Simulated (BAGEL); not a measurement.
# AlHBr (SMILES [AlH][Br]): UHF/STO-3G (density fitting with qzvpp-jkfit)

What is the energy change on altering one bond length of AlHBr at UHF/STO-3G (density fitting with qzvpp-jkfit)? 

The results are computed with BAGEL 1.2.2.

24 further runs of the same task are left out: 6 for a known fault of the program, 18 set aside as unsound or not needed.

### 1 The structure to begin with

The species is AlHBr (3 atoms), meant as a doublet with charge 0. SMILES: `[AlH][Br]`. The shape is that of a PBE0-D4/def2-TZVP optimisation.

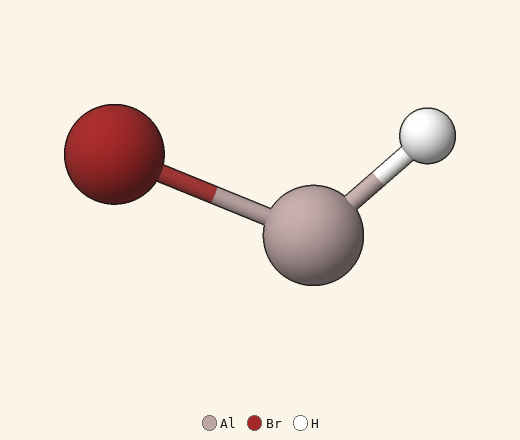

Viewed from a chosen angle; aluminium light grey, bromine red, hydrogen white.

### 2 A single-point energy at UHF/STO-3G (density fitting with qzvpp-jkfit)

Input file input.json:

```json
{ "bagel": [

{
  "title": "molecule",
  "basis": "sto-3g",
  "df_basis": "qzvpp-jkfit",
  "angstrom": true,
  "geometry": [
    { "atom": "Al", "xyz": [      -0.296700,      -0.628000,      -0.239100 ] },
    { "atom": "Br", "xyz": [       1.584500,       0.008600,       0.871100 ] },
    { "atom": "H", "xyz": [      -1.298900,       0.554600,      -0.645300 ] }
  ]
},

{ "title": "uhf", "nopen": 1 },

{ "title": "print", "file": "orbitals.molden", "orbitals": true }

]}
```

Command:

```console
$ BAGEL_NUM_THREADS=1 BAGEL input.json > input.out
```

Standard output:

```text
* using 1 threads per process

  ===============================================================
  ===============================================================

  *** Geometry ***

  { "atom" : "Al", "xyz" : [     -0.560682,     -1.186748,     -0.451834 ] },
  { "atom" : "Br", "xyz" : [      2.994271,      0.016252,      1.646140 ] },
  { "atom" : "H", "xyz" : [     -2.454565,      1.048042,     -1.219440 ] },

  Number of auxiliary basis functions:      412

  Since a DF basis is specified, we compute 2- and 3-index integrals:
    o Being stored without compression. Storage requirement is 0.003 GB

  Number of basis functions:       28
  Number of electrons      :       49

    * METHOD: MOLECULE                             0.11

  *** Open-shell HF ***

  === Nuclear Repulsion ===
   115.7241187454

      * DIIS with orbital gradients will be used.

  === UHF iteration (sto-3g) ===
      0      -2784.21379469          0.01701942           0.03
      1      -2784.26123021          0.00357948           0.03
      2      -2784.26561118          0.00164214           0.03
      3      -2784.26690095          0.00066149           0.03
      4      -2784.26716583          0.00012099           0.03
      5      -2784.26721287          0.00006007           0.03
      6      -2784.26722728          0.00002007           0.03
      7      -2784.26722880          0.00000475           0.03
      8      -2784.26722883          0.00000169           0.03
      9      -2784.26722885          0.00000085           0.03
     10      -2784.26722885          0.00000009           0.03
     11      -2784.26722885          0.00000002           0.03
     12      -2784.26722885          0.00000001           0.03
    * SCF iteration converged.

    * S^2 (UHF) is 0.7586

    * Permanent dipole moment:
           (    1.037157,     0.897533,     0.678620) a.u.

    * METHOD: UHF                                  0.44

    * METHOD: PRINT                                0.00

  ===============================================================
```

Wall time 0.66 s (1 thread of Arm Neoverse V1, shared host).

### 3 The distorted shape at the same level

Input file job.json:

```json
{ "bagel" : [

{
  "title" : "molecule",
  "basis" : "sto-3g",
  "df_basis" : "qzvpp-jkfit",
  "angstrom" : true,
  "geometry" : [
    { "atom" : "Al", "xyz" : [    0.505081,   -1.574105,    0.085869 ] },
    { "atom" : "Br", "xyz" : [    2.386281,   -0.937505,    1.196069 ] },
    { "atom" : "H", "xyz" : [   -1.298900,    0.554600,   -0.645300 ] }
  ]
},
{ "title" : "uhf", "charge" : 0, "nopen" : 1 },
{ "title" : "print", "file" : "orbitals.molden", "orbitals" : true }

]}
```

Command:

```console
$ BAGEL_NUM_THREADS=1 BAGEL job.json > job.out
```

Standard output:

```text
* using 1 threads per process

  ===============================================================
  ===============================================================

  *** Geometry ***

  { "atom" : "Al", "xyz" : [      0.954465,     -2.974627,      0.162269 ] },
  { "atom" : "Br", "xyz" : [      4.509418,     -1.771628,      2.260243 ] },
  { "atom" : "H", "xyz" : [     -2.454565,      1.048042,     -1.219440 ] },

  Number of auxiliary basis functions:      412

  Since a DF basis is specified, we compute 2- and 3-index integrals:
    o Being stored without compression. Storage requirement is 0.003 GB

  Number of basis functions:       28
  Number of electrons      :       49

    * METHOD: MOLECULE                             0.11

  *** Open-shell HF ***

  === Nuclear Repulsion ===
   112.4363327237

      * DIIS with orbital gradients will be used.

  === UHF iteration (sto-3g) ===
      0      -2784.02665121          0.02358163           0.03
      1      -2784.16635013          0.00821399           0.03
      2      -2784.18389219          0.00282745           0.03
      3      -2784.18707278          0.00063453           0.03
      4      -2784.18723741          0.00008806           0.03
      5      -2784.18724391          0.00002350           0.03
      6      -2784.18724633          0.00000629           0.03
      7      -2784.18724789          0.00000409           0.03
      8      -2784.18724919          0.00000354           0.03
      9      -2784.18725165          0.00000119           0.03
     10      -2784.18725190          0.00000014           0.03
     11      -2784.18725191          0.00000003           0.03
     12      -2784.18725191          0.00000001           0.03
    * SCF iteration converged.

    * S^2 (UHF) is 0.7590

    * Permanent dipole moment:
           (    1.307399,     0.477595,     0.775850) a.u.

    * METHOD: UHF                                  0.46

    * METHOD: PRINT                                0.00

  ===============================================================
```

Run time: 0.68 s. Hardware: 1 thread of Arm Neoverse V1, shared host.

### 4 Summary of results

At UHF/STO-3G (density fitting with qzvpp-jkfit):

| quantity | value |
| --- | --- |
| first shape: total energy | -2784.26723 Eh |
| first shape: dipole moment | 3.89 D |
| first shape: ⟨S²⟩ | 0.759 |
| distorted shape: total energy | -2784.18725 Eh |
| distorted shape: dipole moment | 4.05 D |
| distorted shape: ⟨S²⟩ | 0.759 |
| energy change with the Al1–H3 bond stretched from 1.602 to 2.885 Å | 2.176 eV |

What this shows: With the Al1–H3 bond stretched from 1.602 to 2.885 Å the energy rises by 2.18 eV (50 kcal/mol). The first shape isn't relaxed at this level, so the change isn't measured from a minimum. The minimal basis adds a large error of its own.
